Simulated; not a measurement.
**Simulated STM of Mo(110)-(rectangular two-atom cell)-Li, hollow site**

What would an STM show on Mo(110)-(rectangular two-atom cell)-Li, hollow site at several biases?

Calculated with an electronic-structure code; plane-wave DFT, PBE, built-in PAW, in the first sound run; inputs show where later runs differ.

**1. The structure**

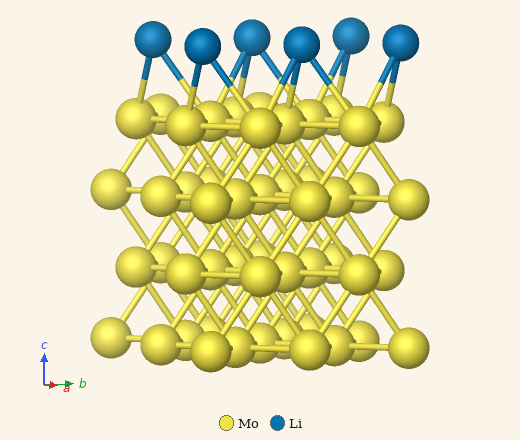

Start, viewed from the side, with the c axis up; molybdenum yellow, lithium blue. 2×2×1 cells are drawn. Some periodic images of atoms are drawn too.

The cell holds 9 atoms: 8 Mo and 1 Li. Its edges and angles: a = 4.455 Å, b = 3.150 Å, c = 26.127 Å, α = 90.0°, β = 90.0°, γ = 90.0°. Vacuum lies along c.

**2. Relaxing the slab**

The structure is relaxed first, because levels and dipoles at a surface follow the positions of the outer atoms.

input.yaml reads:

```yaml
crystal:
  lattice:
    - [4.4547727215, 0.0, 0.0]
    - [0.0, 3.15, 0.0]
    - [0.0, 0.0, 26.1268296122]
  atoms:
    - { symbol: Mo, position: [0.0, 0.0, 0.3253360674] }
    - { symbol: Mo, position: [0.5, 0.5, 0.3253360674] }
    - { symbol: Mo, position: [0.0, 0.5, 0.410588905] }
    - { symbol: Mo, position: [0.5, 0.0, 0.410588905] }
    - { symbol: Mo, position: [0.0, 0.0, 0.4958417425] }
    - { symbol: Mo, position: [0.5, 0.5, 0.4958417425] }
    - { symbol: Mo, position: [0.0, 0.5, 0.5810945801] }
    - { symbol: Mo, position: [0.5, 0.0, 0.5810945801] }
    - { symbol: Li, position: [0.84, 0.0, 0.6746639326] }
kpoints:
  mp_grid: { grid: [6, 9, 1] }
hamiltonian:
  xc: pbe
scf:
  occupations: { method: fermi_dirac, width: 0.1 }
  convergence: { dr2_threshold: 1.0e-08 }
efield:
  axis: 3
  dipole_correction: true
  ramp_position: 0.97
  ramp_width: 0.06
relax:
  f_tol: 0.015
  max_steps: 90
  constraints: [{ sites: [0, 1, 2, 3] }]
output:
  write_potential: true
  write_density: true
  volumetric_format: npy
```

Started as:

```
$ dft run input.yaml --threads 4 --pin off --max-ram 6144MiB --backend cpu --events-out ev --progress --plain --runs-dir out
```

Numbers of over 12 decimals in the logs are rounded to 6 here.

What it wrote:

```text
Engine: dft, aarch64-unknown-linux-gnu
Pseudopotentials: kind: paw
Pseudopotential: Mo, paw, valence charge 14, recommended cutoff 420 eV (normal), Mo.paw
Pseudopotential: Li, paw, valence charge 3, recommended cutoff 420 eV (normal), Li.paw
Functional definition: PBE
  parameter kappa = 0.804
  parameter beta = 0.066725
  exchange = pbe_x(kappa = kappa, mu = beta*pi^2/3)
  correlation = pbe_c(beta = beta)
Crystal: 9 atoms, lattice volume = 366.626 Å³
Basis set: ecut = 420 eV, 7159 PW (Γ), exchange–correlation on 60×48×360 points (8 copies of the dense FFT grid, shifted against one another)
Bands: 69, of which v1, the nominal top of the filled ones, is band 58 counted from 1 (57 counted from 0)
Symmetry: 2 space group operations
Space group: Pm (ITA 6), of the structure as read, at distance tolerance 7.2e-5 Å
k-points: 20 of 54 (time reversal used)
Non-local potential: Mo, projectors of the file, l = 0: 3, l = 1: 2, l = 2: 2, l = 3: 1
Non-local potential: Li, projectors of the file, l = 0: 3, l = 1: 2, l = 2: 1
PAW form: soft (Blöchl's): semilocal exchange-correlation on the pseudo side does not see the compensation charge
PAW one-centre angular grid: Mo, 590 points (default); XC on 64 Gauss nodes
PAW one-centre angular grid: Li, 110 points (default); XC on 64 Gauss nodes
Initial density: superposition of atomic densities (neutral atoms: chi_scale 0, normalization atom), corrected by the library's trained network
Initial wavefunctions: pseudopotential atomic-orbital guess
Functional: x = pbe(κ = 0.804, μ = 0.219515), c = pbe(β = 0.066725)
SCF iter   1: F=—  HF=-39848.677090 eV  |F-HF|=—  |Δ(HF+E_count)|=         —  Δρ=8.09e-3  dr2=1.22e1  ethr=1.77e-3  p=0.285 e·Å  D=1.41e-1 V/Å  ΔV_dip=-3.68 eV  dr2_dipole=9.25e0  V_vac-E_F(+/−)=1.34/5.02 eV  ⟨swp⟩=8.2  Hψ=14027  notcnv=0  defer=1
efield: sawtooth ramp at fractional position 0.9700 (set: `efield.ramp_position`, or a place that a band, a saddle search or an elastic batch's reference lends), width 0.0600; the density the first Hamiltonian is built on has a dipole p = 0.285 e·Å; the dipole correction subtracts the counter field D = 1.41e-1 V/Å, which shifts the + side's vacuum level by -3.68 eV against the − side's; the planar-averaged density in the ramp window peaks in size at 3.1e-5 e/Å³
automatic band count: the SCF goes on with 80 bands, as 69 were too few: the levels above may hold too much charge
preconditioner: auto → LDOS  [metal: Δε(μ)=0.022 eV  Ē_g=4.540 eV  σ=0.100 eV  W_gap=0.06  n_scr=66 (ndim 8)  ℏωp=13.6 eV  f_vac=0.550  D(μ)=9.18/eV (n_scr^D=56)  β→1.0]
SCF iter   2: F=—  HF=-39848.462694 eV  |F-HF|=—  |Δ(HF+E_count)|=   2.14e-1  Δρ=2.40e-3  dr2=1.34e-1  ethr=1.77e-3  p=0.228 e·Å  D=1.13e-1 V/Å  ΔV_dip=-2.95 eV  dr2_dipole=6.69e-2  V_vac-E_F(+/−)=1.82/4.76 eV  ⟨swp⟩=2.0  Hψ=2102  notcnv=0  defer=17
SCF iter   3: F=—  HF=-39848.462348 eV  |F-HF|=—  |Δ(HF+E_count)|=   3.46e-4  Δρ=1.48e-3  dr2=3.55e-2  ethr=1.16e-4  p=0.206 e·Å  D=1.02e-1 V/Å  ΔV_dip=-2.66 eV  dr2_dipole=1.95e-2  V_vac-E_F(+/−)=2.07/4.73 eV  ⟨swp⟩=2.2  Hψ=2353  notcnv=0  defer=18
SCF iter   4: F=—  HF=-39848.460074 eV  |F-HF|=—  |Δ(HF+E_count)|=   2.27e-3  Δρ=6.32e-4  dr2=8.54e-3  ethr=3.09e-5  p=0.198 e·Å  D=9.75e-2 V/Å  ΔV_dip=-2.55 eV  dr2_dipole=2.44e-3  V_vac-E_F(+/−)=2.15/4.70 eV  ⟨swp⟩=2.0  Hψ=2310  notcnv=0  defer=18
SCF iter   5: F=—  HF=-39848.459434 eV  |F-HF|=—  |Δ(HF+E_count)|=   6.39e-4  Δρ=2.36e-4  dr2=1.08e-3  ethr=7.43e-6  p=0.189 e·Å  D=9.34e-2 V/Å  ΔV_dip=-2.44 eV  dr2_dipole=1.15e-5  V_vac-E_F(+/−)=2.26/4.70 eV  ⟨swp⟩=2.1  Hψ=2332  notcnv=0  defer=18
SCF iter   6: F=—  HF=-39848.459370 eV  |F-HF|=—  |Δ(HF+E_count)|=   6.41e-5  Δρ=9.21e-5  dr2=2.06e-4  ethr=9.41e-7  p=0.183 e·Å  D=9.04e-2 V/Å  ΔV_dip=-2.36 eV  dr2_dipole=4.53e-5  V_vac-E_F(+/−)=2.33/4.69 eV  ⟨swp⟩=2.6  Hψ=2323  notcnv=0  defer=18
SCF iter   7: F=—  HF=-39848.459384 eV  |F-HF|=—  |Δ(HF+E_count)|=   1.41e-5  Δρ=5.20e-5  dr2=3.37e-5  ethr=1.79e-7  p=0.182 e·Å  D=8.98e-2 V/Å  ΔV_dip=-2.35 eV  dr2_dipole=6.78e-7  V_vac-E_F(+/−)=2.34/4.69 eV  ⟨swp⟩=2.0  Hψ=2018  notcnv=0  defer=18
SCF iter   8: F=—  HF=-39848.459506 eV  |F-HF|=—  |Δ(HF+E_count)|=   1.21e-4  Δρ=1.94e-5  dr2=5.68e-6  ethr=2.93e-8  p=0.182 e·Å  D=8.96e-2 V/Å  ΔV_dip=-2.34 eV  dr2_dipole=3.10e-6  V_vac-E_F(+/−)=2.35/4.69 eV  ⟨swp⟩=2.0  Hψ=2026  notcnv=0  defer=18
SCF iter   9: F=—  HF=-39848.459481 eV  |F-HF|=—  |Δ(HF+E_count)|=   2.50e-5  Δρ=5.04e-6  dr2=1.25e-6  ethr=4.94e-9  p=0.181 e·Å  D=8.95e-2 V/Å  ΔV_dip=-2.34 eV  dr2_dipole=1.06e-6  V_vac-E_F(+/−)=2.35/4.69 eV  ⟨swp⟩=2.0  Hψ=2011  notcnv=0  defer=16
SCF iter  10: F=—  HF=-39848.459481 eV  |F-HF|=—  |Δ(HF+E_count)|=   1.42e-7  Δρ=2.25e-6  dr2=7.09e-8  ethr=1.09e-9  p=0.181 e·Å  D=8.94e-2 V/Å  ΔV_dip=-2.34 eV  dr2_dipole=2.59e-8  V_vac-E_F(+/−)=2.36/4.69 eV  ⟨swp⟩=2.0  Hψ=1883  notcnv=0  defer=16
SCF iter  11: F=-39848.459481 eV  HF=-39848.459481 eV  |F-HF|=2.39e-9  |Δ(HF+E_count)|=   3.67e-8  Δρ=7.73e-7  dr2=5.41e-9  ethr=8.70e-12  p=0.181 e·Å  D=8.94e-2 V/Å  ΔV_dip=-2.33 eV  dr2_dipole=4.11e-11  V_vac-E_F(+/−)=2.36/4.69 eV  ⟨swp⟩=10.6  Hψ=10034  notcnv=0
SCF 1 converged in 11 iterations: F = -39848.459481 eV  dr2 = 5.41e-9
  greatest PAW one-centre occupation: 1.000 electrons in one spin orbital (limit 2), on the Li atom at site 8 (counted from 0), in its partial waves of l = 0
relax step   1: F+E_penalty+E_count = -39848.45948092 eV  Δ(F+E_penalty+E_count) = +0.000e0 eV  max|allowed force component| = 3.506e-1 eV/Å  Δτ_max = 0.0000 Å  (11 SCF iters, accepted)
Bands: 80, of which v1, the nominal top of the filled ones, is band 58 counted from 1 (57 counted from 0)
Initial density: handed on by an earlier stage of this run
Initial wavefunctions: those handed on with the density
iter 1 solved again at ethr=1.00e-3 eV; its pass at ethr=3.10e-3 eV (dr2=1.15e0 eV) is discarded
SCF iter   1: F=—  HF=-39848.540017 eV  |F-HF|=—  |Δ(HF+E_count)|=         —  Δρ=5.82e-3  dr2=1.38e0  ethr=1.00e-3  p=0.181 e·Å  D=8.94e-2 V/Å  ΔV_dip=-2.33 eV  dr2_dipole=3.93e-1  V_vac-E_F(+/−)=2.40/4.73 eV  ⟨swp⟩=1.0  Hψ=5210  notcnv=0  defer=22
efield: sawtooth ramp at fractional position 0.9700 (set: `efield.ramp_position`, or a place that a band, a saddle search or an elastic batch's reference lends), width 0.0600; the density the first Hamiltonian is built on has a dipole p = 0.181 e·Å; the dipole correction subtracts the counter field D = 8.94e-2 V/Å, which shifts the + side's vacuum level by -2.33 eV against the − side's; the planar-averaged density in the ramp window peaks in size at 3.3e-6 e/Å³
[...]
SCF iter   9: F=-39848.544894 eV  HF=-39848.544894 eV  |F-HF|=2.62e-10  |Δ(HF+E_count)|=   4.45e-8  Δρ=9.99e-7  dr2=8.51e-9  ethr=8.70e-12  p=0.182 e·Å  D=8.96e-2 V/Å  ΔV_dip=-2.34 eV  dr2_dipole=6.78e-10  V_vac-E_F(+/−)=2.35/4.69 eV  ⟨swp⟩=8.1  Hψ=10878  notcnv=0
SCF 3 converged in 9 iterations: F = -39848.544894 eV  dr2 = 8.51e-9
relax step   3: F+E_penalty+E_count = -39848.54489404 eV  Δ(F+E_penalty+E_count) = -3.763e-2 eV  max|allowed force component| = 1.909e-1 eV/Å  Δτ_max = 0.1941 Å  (9 SCF iters, accepted)
[...]
relax step   4: F+E_penalty+E_count = -39848.56772427 eV  Δ(F+E_penalty+E_count) = -2.283e-2 eV  max|allowed force component| = 7.806e-2 eV/Å  Δτ_max = 0.1951 Å  (10 SCF iters, accepted)
[...]
relax step   5: F+E_penalty+E_count = -39848.57681365 eV  Δ(F+E_penalty+E_count) = -9.089e-3 eV  max|allowed force component| = 1.421e-2 eV/Å  Δτ_max = 0.1743 Å  (9 SCF iters, accepted)
SCF iter   1: F=—  HF=-39848.577099 eV  |F-HF|=—  |Δ(HF+E_count)|=         —  Δρ=4.26e-4  dr2=1.15e-3  ethr=1.12e-5  p=0.182 e·Å  D=8.98e-2 V/Å  ΔV_dip=-2.35 eV  dr2_dipole=1.33e-4  V_vac-E_F(+/−)=2.35/4.69 eV  ⟨swp⟩=2.8  Hψ=3480  notcnv=0  defer=21
efield: sawtooth ramp at fractional position 0.9700 (set: `efield.ramp_position`, or a place that a band, a saddle search or an elastic batch's reference lends), width 0.0600; the density the first Hamiltonian is built on has a dipole p = 0.182 e·Å; the dipole correction subtracts the counter field D = 8.98e-2 V/Å, which shifts the + side's vacuum level by -2.35 eV against the − side's; the planar-averaged density in the ramp window peaks in size at 2.5e-6 e/Å³
preconditioner: auto → LDOS  [metal: Δε(μ)=0.029 eV  Ē_g=4.671 eV  σ=0.100 eV  W_gap=0.07  n_scr=66 (ndim 8)  ℏωp=13.6 eV  f_vac=0.553  D(μ)=8.15/eV (n_scr^D=40)  β→1.0]
SCF iter   2: F=—  HF=-39848.577014 eV  |F-HF|=—  |Δ(HF+E_count)|=   8.45e-5  Δρ=2.26e-4  dr2=2.86e-4  ethr=9.96e-7  p=0.182 e·Å  D=9.01e-2 V/Å  ΔV_dip=-2.35 eV  dr2_dipole=1.17e-5  V_vac-E_F(+/−)=2.34/4.69 eV  ⟨swp⟩=2.6  Hψ=2689  notcnv=0  defer=21
SCF iter   3: F=—  HF=-39848.576989 eV  |F-HF|=—  |Δ(HF+E_count)|=   2.49e-5  Δρ=7.94e-5  dr2=5.54e-5  ethr=2.49e-7  p=0.182 e·Å  D=8.99e-2 V/Å  ΔV_dip=-2.35 eV  dr2_dipole=2.01e-6  V_vac-E_F(+/−)=2.34/4.69 eV  ⟨swp⟩=3.0  Hψ=2615  notcnv=0  defer=21
SCF iter   4: F=—  HF=-39848.577121 eV  |F-HF|=—  |Δ(HF+E_count)|=   1.32e-4  Δρ=2.13e-5  dr2=2.47e-6  ethr=4.82e-8  p=0.182 e·Å  D=8.98e-2 V/Å  ΔV_dip=-2.35 eV  dr2_dipole=3.26e-7  V_vac-E_F(+/−)=2.34/4.69 eV  ⟨swp⟩=2.9  Hψ=2308  notcnv=0  defer=21
SCF iter   5: F=—  HF=-39848.577093 eV  |F-HF|=—  |Δ(HF+E_count)|=   2.82e-5  Δρ=1.07e-5  dr2=8.23e-7  ethr=2.15e-9  p=0.182 e·Å  D=8.98e-2 V/Å  ΔV_dip=-2.35 eV  dr2_dipole=2.18e-9  V_vac-E_F(+/−)=2.35/4.69 eV  ⟨swp⟩=3.2  Hψ=3088  notcnv=0  defer=21
SCF iter   6: F=—  HF=-39848.577093 eV  |F-HF|=—  |Δ(HF+E_count)|=   3.27e-7  Δρ=2.75e-6  dr2=5.55e-8  ethr=7.16e-10  p=0.182 e·Å  D=8.98e-2 V/Å  ΔV_dip=-2.35 eV  dr2_dipole=2.57e-9  V_vac-E_F(+/−)=2.35/4.69 eV  ⟨swp⟩=2.6  Hψ=2479  notcnv=0  defer=21
SCF iter   7: F=—  HF=-39848.577093 eV  |F-HF|=—  |Δ(HF+E_count)|=   4.21e-8  Δρ=1.26e-6  dr2=1.23e-8  ethr=8.70e-12  p=0.182 e·Å  D=8.98e-2 V/Å  ΔV_dip=-2.35 eV  dr2_dipole=5.92e-10  V_vac-E_F(+/−)=2.35/4.69 eV  ⟨swp⟩=10.6  Hψ=10518  notcnv=0
SCF iter   8: F=-39848.577093 eV  HF=-39848.577093 eV  |F-HF|=1.82e-9  |Δ(HF+E_count)|=   1.82e-8  Δρ=4.90e-7  dr2=1.57e-9  ethr=8.70e-12  p=0.182 e·Å  D=8.98e-2 V/Å  ΔV_dip=-2.35 eV  dr2_dipole=7.07e-13  V_vac-E_F(+/−)=2.35/4.69 eV  ⟨swp⟩=9.7  Hψ=9084  notcnv=0
SCF 6 converged in 8 iterations: F = -39848.577093 eV  dr2 = 1.57e-9
relax step   6: F+E_penalty+E_count = -39848.57709311 eV  Δ(F+E_penalty+E_count) = -2.795e-4 eV  max|allowed force component| = 1.364e-2 eV/Å  Δτ_max = 0.0399 Å  (8 SCF iters, accepted)
NSCF: frozen V_eff on 20 k-points
the band table was solved once a step of the walk had ended and its energy, with any forces and stress, was formed, with the checks that follow a solve (7750 applications of the Hamiltonian). They found nothing against the state; the energy, forces and stress were not computed again (output.eigenvalues in the input reference)
WARN: The output density's exchange-correlation potential varies sharply where the density is thin. Do not read a vacuum level from v_tot or v_xc, or from such a field of the output density. On a cell that repeats whose density bears no net charge and no dipole along the vacuum's axis use v_es (v_loc + v_h of the components); under efield.dipole_correction with no amplitude use v_es + v_field, which holds any externa [...]
SCF converged after 8 iterations
Free energy (F): -39848.577093 eV
Harris-Foulkes:  -39848.577093 eV  (|F-HF|=1.82e-9)
Internal energy: -39848.309924 eV  (E = F + TS)
E sigma→0 (E₀):  -39848.443509 eV
Entropy (-TS):   -0.267169 eV (-29.685 meV/atom)
Fermi energy:    5.192606 eV
Dipole field:    D = 0.089782 V/Å  (p = 0.181908 e·Å, saw-weighted, corrected)
Work function:   Φ+ = 2.3467 eV   Φ− = 4.6924 eV
Levels:          The Fermi level and band energies are counted from a zero that moves with the ramp; work functions are not
--- Per-component energies (eV) ---
  E_band       = -2281.753666
  E_kinetic    = 3538.313293
  E_local      = -164109.331186  (includes V_loc(G=0)·N_el)
  E_nonlocal   = 1111.939050
  E_hartree    = 80083.611138
  E_xc         = -1471.638578
  E_vxc        = -1836.399326  (∫ρ·V_xc dr)
  E_paw        = -25631.392271  (= ΣΔE_a)
  E_vpaw       = -1164.663434  (= ΣTr[D̂ρ^β])
  E_aug_tail   = 0.000342  (compensation charges beyond the density's cutoff)
  E_efield     = 0.008166  (sawtooth field / dipole correction)
  E_vefield    = 11.165969  (∫n·V_field dr)
  E_ewald      = 66630.180123
  E_smearing   = -0.267169  (= −TS)
  E_closure    = -0.000000  (closes the sum)
  Σ components = -39848.577093   (vs F -39848.577093, Δ=0.00e0)
--- Forces (eV/Å), atoms counted from 1 ---
  atom   1  Mo    -0.00006983     0.00000000     0.51879193
  atom   2  Mo    -0.00008533     0.00000000     0.49389407
  atom   3  Mo     0.00048002     0.00000000    -0.53015658
  atom   4  Mo     0.00053596     0.00000000    -0.48530589
  atom   5  Mo    -0.00142259     0.00000000    -0.01152395
  atom   6  Mo    -0.00146882     0.00000000     0.00439934
  atom   7  Mo     0.00057576     0.00000000     0.01364281
  atom   8  Mo     0.00159465     0.00000000    -0.00382476
  atom   9  Li    -0.00015704     0.00000000     0.00008700
  max |Σ_I F_I| component: 1.72e-5 eV/Å
--- Band table (eV; the first three rows and the last of 20) ---
  k-point 0: bands = [... 54 lower, 4.7526, 5.5691, 5.6080, 5.6560, 5.7517, 5.9723, 6.1800, 6.3221, ... 18 higher]
  k-point 1: bands = [... 54 lower, 4.5675, 4.9968, 5.5123, 5.5354, 5.8555, 6.1666, 6.3863, 6.4841, ... 18 higher]
  k-point 2: bands = [... 54 lower, 4.2270, 4.5959, 5.2374, 5.2660, 5.6042, 5.8026, 5.9449, 6.1874, ... 18 higher]
  k-point 19: bands = [... 54 lower, 5.7711, 5.9107, 6.0520, 6.5461, 6.5764, 6.6847, 6.7807, 6.7834, ... 18 higher]
--- Relaxed structure (6 steps of the walk, 6 accepted, 0 SCFs on fresh bases) ---
  F+E_penalty+E_count = -39848.57709311 eV   max|allowed force component| = 1.364e-2 eV/Å
  atoms:
    - { symbol: Mo, position: [0.0, 0.0, 0.3253360674] }
    - { symbol: Mo, position: [0.5, 0.5, 0.3253360674] }
    - { symbol: Mo, position: [0.0, 0.5, 0.410588905] }
    - { symbol: Mo, position: [0.5, 0.0, 0.410588905] }
    - { symbol: Mo, position: [2.8680997134096463e-5, 0.0, 0.496178] }
    - { symbol: Mo, position: [0.500030, 0.5, 0.496462] }
    - { symbol: Mo, position: [-4.120770272041374e-5, 0.5, 0.578121] }
    - { symbol: Mo, position: [0.499931, 0.0, 0.582317] }
    - { symbol: Li, position: [1.000002, 0.0, 0.665945] }
```

Run time: 1.8 min. Hardware: 4 threads of Arm Neoverse V1, shared host; peak memory 1.1 GiB; 7.1 min of CPU time.

Relaxation path:

```
step  energy less that of the first step (eV)  largest force component (eV/Å)
   1                                   0.0000                          0.3506
   2                                  -0.0478                          0.4080
   3                                  -0.0854                          0.1909
   4                                  -0.1082                          0.0781
   5                                  -0.1173                          0.0142
   6                                  -0.1176                          0.0136
```

Forces are held to the 2 operations that the run works with; a distortion that breaks them can't arise in this run.

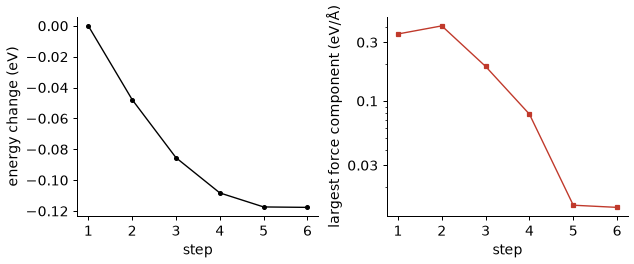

Energy and largest force along the relaxation.

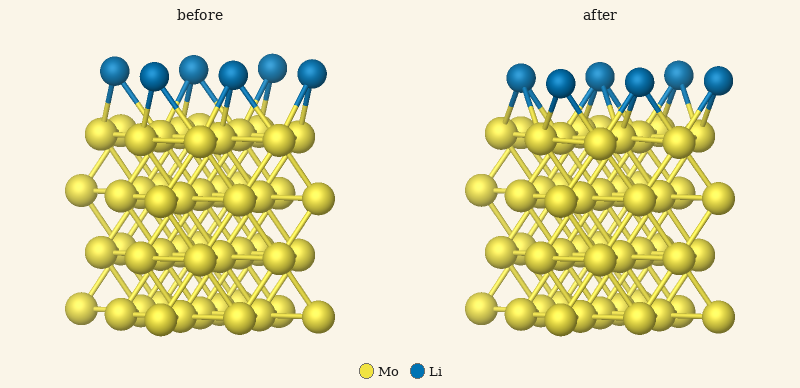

The structure before and after the relaxation, drawn at the same scale.

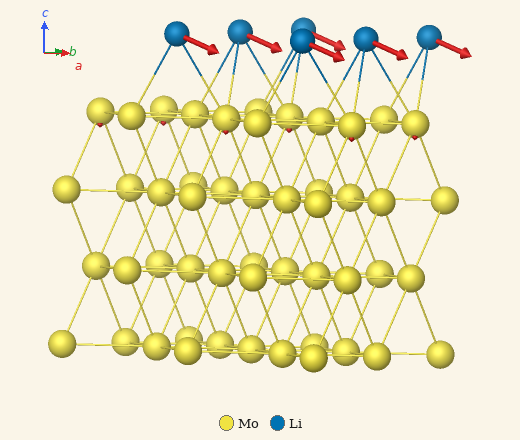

Displacements in the relaxation, exaggerated; the longest in the cell stands for 0.75 Å. 2×2×1 cells are drawn. Some periodic images of atoms are drawn too.

The atoms that moved most (Å):

```
atom     dx     dy      dz  length
 Li9  0.713  0.000  -0.228   0.748
 Mo7  0.000  0.000  -0.078   0.078
 Mo8  0.000  0.000   0.032   0.032
 Mo6  0.000  0.000   0.016   0.016
 Mo5  0.000  0.000   0.009   0.009
```

This step gave:

* energy at zero smearing: -39848.4435 eV
* work function, upper face: 2.347 eV
* work function, lower face: 4.692 eV
* dipole along the normal: 0.1819 e·Å
* step between the vacuum levels: -2.346 eV

The relaxation took 6 steps and lowered the energy by 0.12 eV; the largest force on the free atoms ends at 0.014 eV/Å.

The work function of the upper face is 2.35 eV.

(Part 1 of 3 ends here.)

[Logs are printed without paths, hosts, clocks, repeated set-up lines and the standing remarks that a program may print on its own settings, such as how far it seeks lower states.]

[Hosts, paths, dates, database ids (printed as entryN), source tags and the programs' standing remarks are cut or masked in the printed files.]
